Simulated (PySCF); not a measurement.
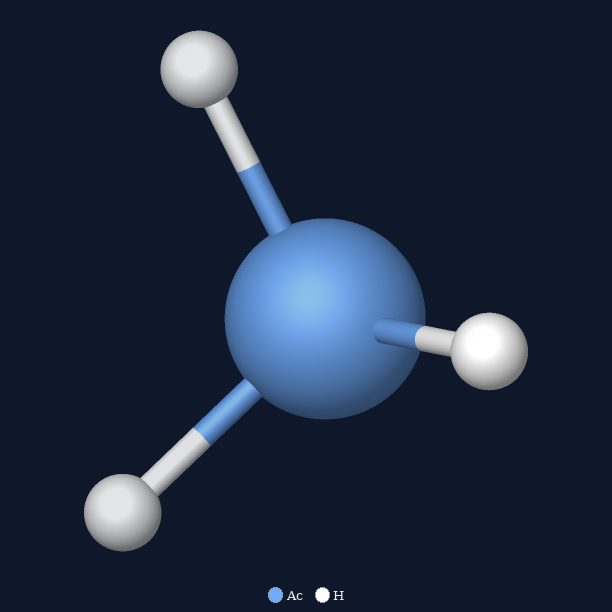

Ball-and-stick drawing of a structure.

Charge 0, singlet. The computed structure is the end point of a PBE0/RSC97/def2-TZVP with core potentials optimisation.

Description:

Formula AcH₃. The point group is C3v. Coordination: 1 Ac trigonal pyramidal.

The parts below concern this one geometry. Atoms keep their numbers from picture to picture.

## Charges

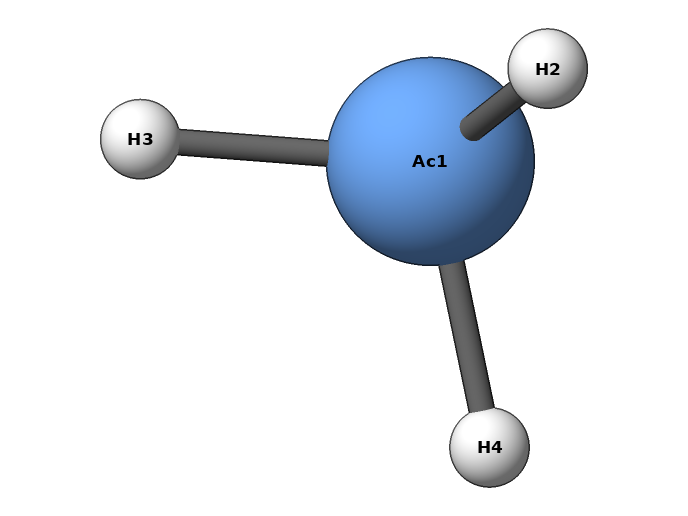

The questions are on Mulliken charges. Method: RKS-based PBE0, Ac Stuttgart RSC 1997 with ECP60, H def2-TZVP; scalar-relativistic core potentials; density fitting (PySCF 2.14.0).

Give the Mulliken charges atom by atom.

| atom | value (e) |
| --- | --- |
| Ac1 | 0.63 |
| H2 | −0.21 |
| H3 | −0.21 |
| H4 | −0.21 |

## Electronic properties

Properties computed with RKS-based PBE0, Ac Stuttgart RSC 1997 with ECP60, H def2-TZVP; scalar-relativistic core potentials; density fitting (PySCF 2.14.0).

What does the calculation give?

- dipole moment: 5.88 D
- HOMO energy (Kohn–Sham orbital): −6.50 eV
- LUMO energy (Kohn–Sham orbital): −1.84 eV
- HOMO–LUMO gap: 4.66 eV
- mean static polarisability: 69.3 bohr³
- ideal-gas entropy at 298 K (rigid rotor, harmonic): 255.2 J/(mol K)
- harmonic zero-point energy: 32.1 kJ/mol

## Thermal motion

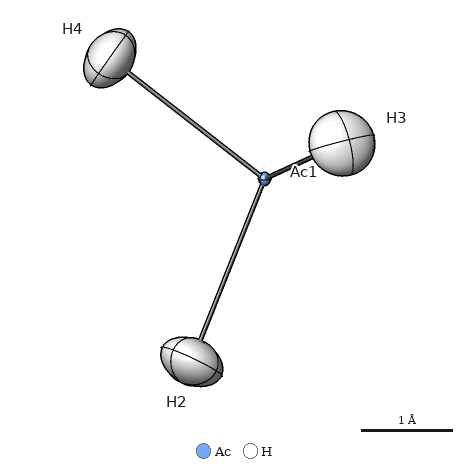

Displacement ellipsoids at the 50 % level, enlarged 1.5 times, from the internal vibrations of the free molecule (harmonic, no overall translation or rotation; no half-axis is drawn under 0.075 Å). Vibrations computed with RKS-based PBE0, Ac Stuttgart RSC 1997 with ECP60, H def2-TZVP; scalar-relativistic core potentials; density fitting (PySCF 2.14.0). Temperature: 298 K.

Give the displacement parameters, one line for each set of equivalent atoms.

```tsv
atom	U_eq (Å²)	rms amplitudes (Å)
Ac1	< 0.00001	0.001, 0.001, 0.002
H2, H3, H4	0.0214	0.111, 0.157, 0.165
```

Mulliken values depend strongly on the basis set and can even reverse the polarity of a bond. The search tried a few shapes and spins; others may lie lower.

Of two timed runs behind this (inputs of 4 atoms), the shorter took 23 s of wall time and the longer 68 s, on 2 to 4 threads of Arm Neoverse N1 (where recorded). Some hosts were shared with other jobs.
